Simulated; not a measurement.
# How settings change the result for random fluorite-type alloy of CaF2 and CdF2 (96 atoms), part 2 of 3

One fixed geometry of random fluorite-type alloy of CaF2 and CdF2 (96 atoms) is solved on a ladder of settings. A setting counts as converged where the r.m.s. difference of forces stays under 1 % of the r.m.s. force.

Kohn-Sham DFT, PBE, PAW (set soft_2), plane waves.

The cell: 28 Cd, 64 F and 4 Ca. The host structure and its lattice constant were typed by rule, without a check against the phase diagram. Only the Γ point is sampled in the main run, in a cell whose shortest periodic width is 11 Å.

So far. Step 4 (Cutoff 300 eV): Forces differ from the reference by 47 meV/Å r.m.s., 5.4 % of their size, far over a tolerance of 1 %; the energy by +482 meV/atom, the pressure by +0.17 GPa and the gap by +0.011 eV. The setting is coarser than the default on purpose.

### 5. Accuracy low

The program's preset is set to low. The cutoff stays at 420 eV, so this doesn't test the plane-wave basis.

File input.yaml:

```yaml
crystal:
  lattice:
    - [10.7982, 0.0, 0.0]
    - [0.0, 10.7982, 0.0]
    - [0.0, 0.0, 10.7982]
  atoms:
    [... the 96 atom lines of step 2 ...]
kpoints:
  mp_grid: { grid: [1, 1, 1] }
hamiltonian:
  xc: pbe
scf:
  occupations: { method: fermi_dirac, width: 0.05 }
output:
  forces: true
  stress: true
  populations: intrinsic
  dos:
    method: { smearing: { sigma: 0.1 } }
    de: 0.1
    projected: { site_lists: { Ca: [Ca], Cd: [Cd], F: [F] } }
  eigenvalues: true
accuracy: low
```

Command:

```console
> dft run input.yaml --threads 8 --pin off --max-ram 15872MiB --backend cpu --events-out ev --progress --plain --runs-dir out
```

Numbers of over 12 decimals in the logs are rounded to 6 here.

Output:

```text
[...]
Crystal: 96 atoms, lattice volume = 1259.082 Å³
Basis set: ecut = 420 eV, 24573 PW (Γ), exchange–correlation on 150×150×150 points (8 copies of the dense FFT grid, shifted against one another)
Bands: 629, of which v1, the nominal top of the filled ones, is band 524 counted from 1 (523 counted from 0)
Symmetry: 1 space group operations
[...]
k-points: 1
[...]
SCF iter   1: F=—  HF=-290170.343323 eV  |F-HF|=—  |Δ(HF+E_count)|=         —  Δρ=1.55e-3  dr2=2.67e-2  ethr=1.77e-3  ⟨swp⟩=5.0  Hψ=2084  notcnv=0  defer=95
[...]
SCF iter   9: F=-290170.350458 eV  HF=-290170.350458 eV  |F-HF|=6.64e-9  |Δ(HF+E_count)|=   6.04e-8  Δρ=1.98e-6  dr2=3.19e-8  ethr=9.54e-12  ⟨swp⟩=10.0  Hψ=2960  notcnv=0
SCF 1 converged in 9 iterations: F = -290170.350458 eV  dr2 = 3.19e-8
[...]
SCF converged after 9 iterations
Free energy (F): -290170.350458 eV
[...]
Internal energy: -290170.350458 eV  (E = F + TS)
E sigma→0 (E₀):  -290170.350458 eV
Fermi energy:    8.087432 eV
[...]
--- Forces (eV/Å), atoms counted from 1 ---
  atom   1  Cd    -0.06760552    -0.01700681     0.28603984
  atom   2  F      0.10244459     0.65482954     0.19958816
  atom   3  F      0.50052482     0.07053967     0.51014162
  atom   4  Cd     0.98941405     0.99576085     0.73478440
  atom   5  F     -1.12677272     0.04360649    -0.36143300
  atom   6  F      0.61917920    -0.13168385    -2.24085875
  atom   7  Ca    -0.82646253    -0.62752762     0.82072825
  atom   8  F     -1.93354794    -1.01924933     2.02571166
  atom   9  F     -0.23470408    -0.61964389    -0.11356247
  atom  10  Cd    -1.18065485    -0.16858968     2.22871680
  atom  11  F      0.42700886     0.40598244    -0.35759047
  atom  12  F      0.77636980     1.10922946    -0.82134321
  atom  13  Cd    -1.14590895    -1.64361968     0.58105885
  atom  14  F     -0.22036915     0.28326276     0.33307012
[...]
atom  95  F      0.57153517     0.09465660     0.67653201
  atom  96  F     -0.46975180     0.26638868    -0.02849250
  max |Σ_I F_I| component: 1.32e-4 eV/Å
--- Stress (GPa, compression-positive) ---
        8.384703       0.284011      -0.202074
        0.284011       8.366342      -0.665331
       -0.202074      -0.665331       8.029924
  P = ⅓ Tr σ = 8.2603 GPa (82.603 kbar)
--- Band table (eV) ---
[...]
--- intrinsic populations: 96 sites ---
  site symbol       q [e]
     0     Cd     18.4518
     1      F      7.7979
     2      F      7.7996
[...]
95      F      7.7675
  spilling = -0.000000 (of n_electrons = 1048.000000)
```

Run time: 12 s. Hardware: 8 threads of Intel Xeon Platinum 8488C (Sapphire Rapids), shared host; peak memory 2.4 GiB; 87 s of CPU time.

Forces differ from the reference by 0.001 meV/Å r.m.s., 1.0e-4 % of their size. The change had no effect here: energy, forces and cycles are those of the reference.

### 6. Functional r2SCAN (500 eV)

The meta-GGA r2SCAN uses the kinetic energy density as well as the density and its gradient. Besides, the cutoff goes from 420 to 500 eV.

This step: Kohn-Sham DFT, r2SCAN, PAW (set soft_2), plane waves.

input.yaml, the sections that differ from step 5:

```yaml
hamiltonian:
  xc: r2scan
output:
  forces: true
  stress: true
  populations: true
  dos:
    method: { smearing: { sigma: 0.08 } }
    de: 0.1
    projected: { site_lists: { Ca: [Ca], Cd: [Cd], F: [F] } }
  eigenvalues: true
# crystal, kpoints, scf: as in step 5
# accuracy: removed
```

Output:

```text
[...]
Crystal: 96 atoms, lattice volume = 1259.082 Å³
Basis set: ecut = 500 eV, 31919 PW (Γ), exchange–correlation on 320×320×320 points (64 copies of the dense FFT grid, shifted against one another)
Bands: 629, of which v1, the nominal top of the filled ones, is band 524 counted from 1 (523 counted from 0)
Symmetry: 1 space group operations
[...]
k-points: 1
[...]
SCF iter   1: F=—  HF=-290685.150793 eV  |F-HF|=—  |Δ(HF+E_count)|=         —  Δρ=1.13e-2  dr2=1.31e0  dr2_τ=2.55e0  ethr=1.77e-3  ⟨swp⟩=5.0  Hψ=2086  notcnv=0  defer=97
[...]
SCF iter   8: F=—  HF=-290686.283469 eV  |F-HF|=—  |Δ(HF+E_count)|=   8.68e-7  Δρ=5.45e-6  dr2=2.72e-7  dr2_τ=2.56e-8  ethr=1.80e-10  ⟨swp⟩=2.0  Hψ=946  notcnv=0  defer=98
SCF iter   9: F=-290686.283469 eV  HF=-290686.283469 eV  |F-HF|=3.26e-8  |Δ(HF+E_count)|=   2.98e-8  Δρ=2.86e-6  dr2=6.15e-8  dr2_τ=6.80e-9  ethr=9.54e-12  ⟨swp⟩=10.0  Hψ=2989  notcnv=0
SCF 1 converged in 9 iterations: F = -290686.283469 eV  dr2 = 6.15e-8
[...]
SCF converged after 9 iterations
Free energy (F): -290686.283469 eV
[...]
Internal energy: -290686.283469 eV  (E = F + TS)
E sigma→0 (E₀):  -290686.283469 eV
Fermi energy:    7.884514 eV
[...]
Σ components = -290686.283469   (vs F -290686.283469, Δ=0.00e0)
--- Forces (eV/Å), atoms counted from 1 ---
  atom   1  Cd    -0.01924673    -0.03976978     0.32859474
  atom   2  F      0.03920212     0.69394618     0.16573651
  atom   3  F      0.46730830     0.02115203     0.50218838
  atom   4  Cd     0.98213116     0.97592366     0.66417113
[...]
atom  96  F     -0.44687568     0.25584661     0.00694256
  max |Σ_I F_I| component: 1.03e-3 eV/Å
--- Stress (GPa, compression-positive) ---
        3.368509       0.278123      -0.197208
        0.278123       3.344614      -0.666547
       -0.197208      -0.666547       3.007889
  P = ⅓ Tr σ = 3.2403 GPa (32.403 kbar)
--- Band table (eV) ---
[...]
--- Löwdin populations: 96 sites ---
  site symbol       q [e]
     0     Cd     18.4036
     1      F      7.7460
     2      F      7.7481
[...]
95      F      7.7283
  spilling = 0.004180 (of n_electrons = 1048.000000)
```

It took 24 s on 8 threads; peak memory 4.2 GiB.

Forces differ from the reference by 38 meV/Å r.m.s., 4.4 % of their size; the pressure by -5.0 GPa and the gap by +0.61 eV. It took 24 s and 9 cycles; the reference's time can't be set against it, since the two runs asked for unlike analyses.

### 7. K-mesh 2×2×2

Large cells are often run on few k-points; this run checks whether the reference had enough.

This step: Kohn-Sham DFT, PBE, PAW (set soft_2), plane waves.

input.yaml, the sections that differ from step 6:

```yaml
kpoints:
  mp_grid: { grid: [2, 2, 2] }
hamiltonian:
  xc: pbe
output:
  forces: true
  stress: true
  populations: true
  dos:
    method: { smearing: { sigma: 0.15 } }
    de: 0.1
    projected: { site_lists: { Ca: [Ca], Cd: [Cd], F: [F] } }
  eigenvalues: true
# crystal, scf: as in step 6
```

Output:

```text
[...]
Crystal: 96 atoms, lattice volume = 1259.082 Å³
Basis set: ecut = 420 eV, 24573 PW (Γ), exchange–correlation on 150×150×150 points (8 copies of the dense FFT grid, shifted against one another)
Bands: 629, of which v1, the nominal top of the filled ones, is band 524 counted from 1 (523 counted from 0)
Symmetry: 1 space group operations
[...]
k-points: 8
[...]
SCF iter   1: F=—  HF=-290170.729071 eV  |F-HF|=—  |Δ(HF+E_count)|=         —  Δρ=1.38e-3  dr2=2.21e-2  ethr=1.77e-3  ⟨swp⟩=5.0  Hψ=16804  notcnv=0  defer=751
[...]
SCF iter   8: F=—  HF=-290170.737131 eV  |F-HF|=—  |Δ(HF+E_count)|=   9.53e-7  Δρ=3.96e-6  dr2=1.48e-7  ethr=8.18e-11  ⟨swp⟩=2.0  Hψ=7556  notcnv=0  defer=754
SCF iter   9: F=-290170.737131 eV  HF=-290170.737131 eV  |F-HF|=1.75e-10  |Δ(HF+E_count)|=   7.53e-8  Δρ=2.08e-6  dr2=3.46e-8  ethr=9.54e-12  ⟨swp⟩=9.6  Hψ=22786  notcnv=0
SCF 1 converged in 9 iterations: F = -290170.737131 eV  dr2 = 3.46e-8
[...]
SCF converged after 9 iterations
Free energy (F): -290170.737131 eV
[...]
Internal energy: -290170.737131 eV  (E = F + TS)
E sigma→0 (E₀):  -290170.737131 eV
Fermi energy:    8.120897 eV
[...]
Σ components = -290170.737131   (vs F -290170.737131, Δ=0.00e0)
--- Forces (eV/Å), atoms counted from 1 ---
  atom   1  Cd    -0.07127949    -0.01362885     0.28108574
  atom   2  F      0.10360660     0.65150044     0.19844110
  atom   3  F      0.50165716     0.06777753     0.50513598
  atom   4  Cd     0.99169024     0.99611975     0.74441033
[...]
atom  96  F     -0.46928727     0.26807511    -0.03215509
  max |Σ_I F_I| component: 1.35e-4 eV/Å
--- Stress (GPa, compression-positive) ---
        8.341391       0.284521      -0.203658
        0.284521       8.320226      -0.671052
       -0.203658      -0.671052       7.982891
  P = ⅓ Tr σ = 8.2148 GPa (82.148 kbar)
--- Band table (eV; the first three rows and the last of 8) ---
[...]
--- Löwdin populations: 96 sites ---
  site symbol       q [e]
     0     Cd     18.4466
     1      F      7.7213
     2      F      7.7230
[...]
95      F      7.7015
  spilling = 0.004489 (of n_electrons = 1048.000000)
```

It took 79 s on 8 threads; peak memory 11 GiB.

The program notes that it cut back its work space to fit the memory limit.

Forces differ from the reference by 3.5 meV/Å r.m.s., 0.40 % of their size, within a tolerance of 1 %; the energy by -4.0 meV/atom, the pressure by -0.045 GPa and the gap by +0.015 eV. It took 79 s and 9 cycles; the reference's time can't be set against it, since the two runs asked for unlike analyses.

### 8. Own harder PAW set (1050 eV)

Another set of potentials is tried, to see how much of the result hangs on them. Both sets freeze the same number of core electrons. Besides, the cutoff goes from 420 to 1050 eV.

This step: Kohn-Sham DFT, PBE, PAW (dft set), plane waves.

input.yaml, as its differences from that of step 7:

```diff
@@ -8,5 +8,6 @@
 kpoints:
-  mp_grid: { grid: [2, 2, 2] }
+  mp_grid: { grid: [1, 1, 1] }
 hamiltonian:
   xc: pbe
+  pseudopotentials: { kind: paw, source: dft }
 scf:
```

Output:

```text
[...]
Crystal: 96 atoms, lattice volume = 1259.082 Å³
Basis set: ecut = 1050 eV, 97377 PW (Γ), exchange–correlation on 240×240×240 points (8 copies of the dense FFT grid, shifted against one another)
Bands: 629, of which v1, the nominal top of the filled ones, is band 524 counted from 1 (523 counted from 0)
Symmetry: 1 space group operations
[...]
k-points: 1
[...]
SCF iter   1: F=—  HF=-290382.578056 eV  |F-HF|=—  |Δ(HF+E_count)|=         —  Δρ=2.22e-1  dr2=5.27e2  ethr=3.10e-3  ⟨swp⟩=6.0  Hψ=2296  notcnv=0  defer=50
[...]
SCF iter  12: F=—  HF=-290211.614893 eV  |F-HF|=—  |Δ(HF+E_count)|=   7.74e-6  Δρ=1.01e-5  dr2=8.86e-7  ethr=4.79e-10  ⟨swp⟩=2.0  Hψ=913  notcnv=0  defer=98
SCF iter  13: F=-290211.614894 eV  HF=-290211.614894 eV  |F-HF|=5.75e-8  |Δ(HF+E_count)|=   1.40e-6  Δρ=2.79e-6  dr2=7.85e-8  ethr=9.54e-12  ⟨swp⟩=10.0  Hψ=3929  notcnv=0
SCF 1 converged in 13 iterations: F = -290211.614894 eV  dr2 = 7.85e-8
[...]
SCF converged after 13 iterations
Free energy (F): -290211.614894 eV
[...]
Internal energy: -290211.614894 eV  (E = F + TS)
E sigma→0 (E₀):  -290211.614894 eV
Fermi energy:    8.010613 eV
[...]
Σ components = -290211.614894   (vs F -290211.614894, Δ=0.00e0)
--- Forces (eV/Å), atoms counted from 1 ---
  atom   1  Cd    -0.06980073    -0.01206067     0.28342282
  atom   2  F      0.10450162     0.65360619     0.19809168
  atom   3  F      0.50199899     0.07013006     0.50935841
  atom   4  Cd     0.99358017     0.99888941     0.74268762
[...]
atom  96  F     -0.47119327     0.26725917    -0.03126975
  max |Σ_I F_I| component: 6.16e-5 eV/Å
--- Stress (GPa, compression-positive) ---
        8.396885       0.285765      -0.204095
        0.285765       8.379759      -0.668967
       -0.204096      -0.668967       8.041404
  P = ⅓ Tr σ = 8.2727 GPa (82.727 kbar)
--- Band table (eV) ---
[...]
--- Löwdin populations: 96 sites ---
  site symbol       q [e]
     0     Cd     18.4461
     1      F      7.7250
     2      F      7.7268
[...]
95      F      7.7081
  spilling = 0.004175 (of n_electrons = 1048.000000)
```

Run time: 47 s. Hardware: 8 threads; peak memory 7.4 GiB; 5.7 min of CPU time.

Keys that differ from the reference: hamiltonian.pseudopotentials.kind = "paw" and hamiltonian.pseudopotentials.source = "dft".

Forces differ from the reference by 3.2 meV/Å r.m.s., 0.37 % of their size. It took 47 s and 13 cycles; the reference's time can't be set against it, since the two runs asked for unlike analyses.

### 9. The ladder side by side

Each row is set against the plane-wave reference (Kohn-Sham DFT, PBE, PAW (set soft_2), plane waves; r.m.s. force component 0.867 eV/Å). Energies are set beside the reference only for runs with its functional, potentials and electron count. The program adds a Pulay correction for the finite basis to its stress, so pressure follows the cutoff otherwise than in a code without one. Times are for 8 threads of Intel Xeon Platinum 8488C (Sapphire Rapids), shared host. The reference's time includes grids, which some other runs skip.

```
                         run  Δ force, r.m.s. (meV/Å)  share of r.m.s. force (%)  Δ energy (meV/atom)  Δ pressure (GPa)  Δ gap (eV)  cycles   time  host memory (GiB)
                   reference                        -                          -                    -                 -           -       9   14 s                2.4
               cutoff 350 eV                     8.38                      0.966                 72.5           -0.0094       0.001       9   12 s                1.9
               cutoff 300 eV                     46.6                       5.38                  482             0.167      0.0111       9  8.5 s                1.7
                accuracy low                    0.001                     1.0e-4                    0                 0           0       9   12 s                2.4
  functional r2SCAN (500 eV)                     37.8                       4.36                    -             -5.02       0.606       9   24 s                4.2
                k-mesh 2×2×2                     3.51                      0.404                -4.03           -0.0455      0.0151       9   79 s                 11
own harder PAW set (1050 eV)                     3.17                      0.365                    -            0.0124     -0.0027      13   47 s                7.4
```

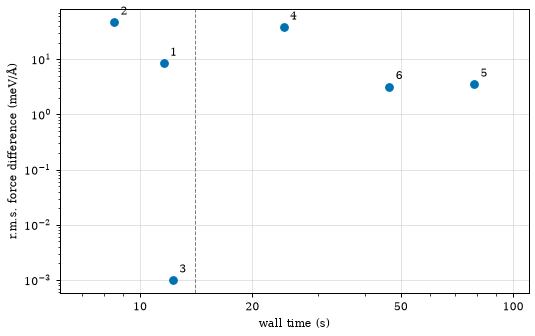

Force difference from the reference against wall time; the dashed line marks the reference's time. Points: 1 cutoff 350 eV; 2 cutoff 300 eV; 3 accuracy low; 4 functional r2SCAN (500 eV); 5 k-mesh 2×2×2; 6 own harder PAW set (1050 eV).

### 10. The reference in detail

The comparisons rest on this run, so its electronic structure is set out here.

Length of the force by element:

```
element  coordination  atoms  mean length of the force (eV/Å)  spread  least  most
     Ca           all      4                             2.39    1.27   1.32  4.49
     Cd           all     28                             1.43   0.578  0.294  2.53
      F           all     64                             1.17   0.717  0.211  4.11
```

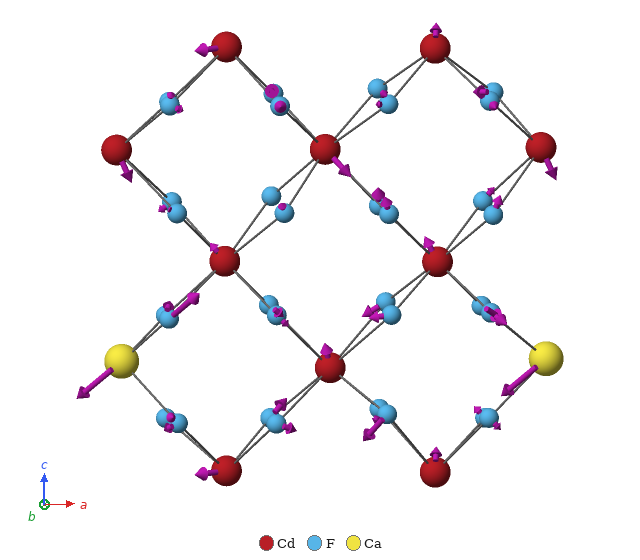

Forces as arrows; the longest in the cell is 4.49 eV/Å. Drawn is a slice 4 Å thick, seen along the normal of the ac plane.

Intrinsic-atomic-orbital charges by element:

```
element  coordination  atoms  mean charge (e)  spread   least    most
     Ca           all      4             1.73  0.0023    1.73    1.74
     Cd           all     28             1.55  0.0073    1.53    1.56
      F           all     64           -0.785  0.0162  -0.839  -0.765
```

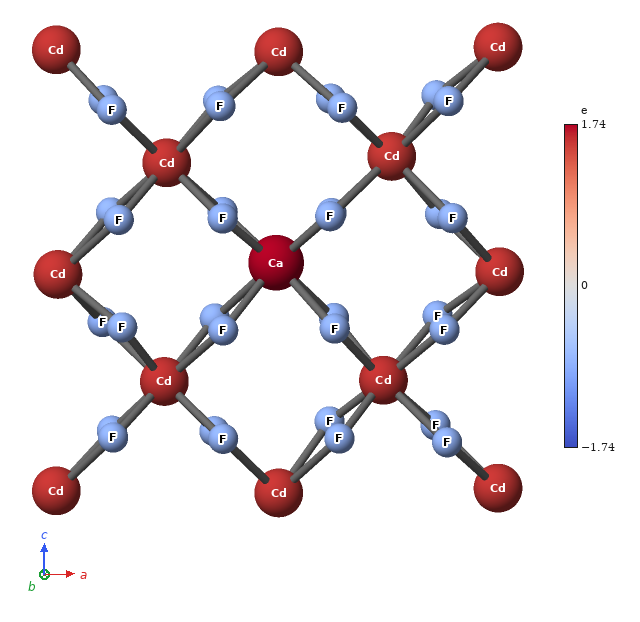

Atoms coloured by intrinsic-atomic-orbital charge. Drawn is a slice 4 Å thick, seen along the normal of the ac plane.

Charge against the make-up of the first shell:

```
Cd neighbours of F  atoms  mean charge (e)
                 2      2           -0.826
                 3     28           -0.797
                 4     34           -0.772
```

Density of states as counts of states in windows of 1 eV (from the Fermi level), total and the larger projections:

```
from (eV)  to (eV)  total    F p   Cd d  Cd s
      -18      -17    1.8    0.1    0.0   0.0
      -17       -9    0.0    0.0    0.0   0.0
       -9       -8    0.8    0.2    0.6   0.0
       -8       -7  114.0   23.8   89.2   0.6
       -7       -6  155.5   16.5  137.5   0.7
       -6       -5   49.0   28.5   15.1   4.7
       -5       -4   79.3   65.7    8.8   2.8
       -4       -3  116.5  101.7   11.4   0.8
       -3       -2  116.5  102.8   12.5   0.2
       -2       -1   32.5   28.6    3.7   0.0
       -1        1    0.0    0.0    0.0   0.0
        1        2    2.0    0.1    0.0   1.4
        2        3    2.2    0.4    0.0   1.6
        3        4    9.9    1.6    0.0   6.9
        4        5   20.9    3.9    0.0  15.2
```

Between -26 and -18 eV lie 150 more states.

The stored curve holds about 816 of the 1048 electrons; the rest, give or take the few that broadening carries across the Fermi level, lie in deeper levels below its range.

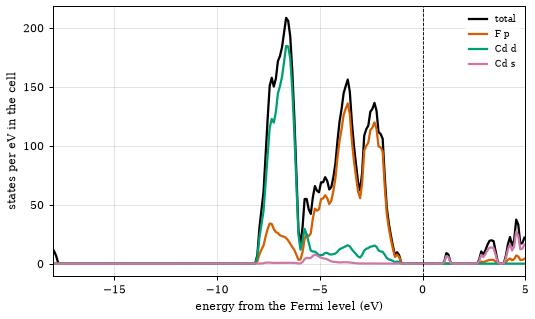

Total and projected density of states, with the broadening of the input.

The levels nearest the highest filled one (over half full), pooled over k-points and spins:

```
level less the highest filled one (eV)  occupation
                                -0.515           2
                                -0.485           2
                                -0.405           2
                                -0.348           2
                                -0.234           2
                                     0           2
                                  2.41           0
                                  4.08           0
                                  4.30           0
                                  4.43           0
                                  4.52           0
                                  4.62           0
```

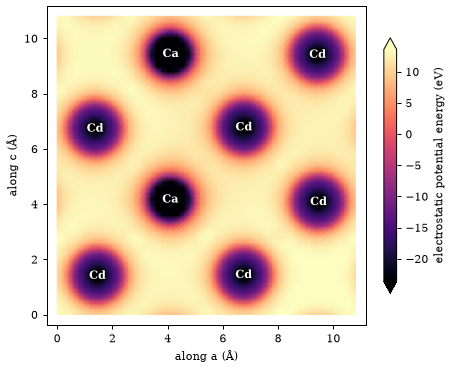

Electrostatic potential energy in the ac plane at fractional y = 0.003, with atoms of Cd and Ca within 0.2 Å of it. With pseudopotentials it is smooth inside the atoms' cores, unlike the true potential. The map starts off the cell's origin, so that atoms lie inside it.

(Continued in part 3 of 3.)

[Logs are printed without paths, hosts, clocks, repeated set-up lines and the standing remarks that a program may print on its own settings, such as how far it seeks lower states.]

[Hosts, paths, dates, database ids (printed as entryN), source tags and the programs' standing remarks are cut or masked in the printed files.]
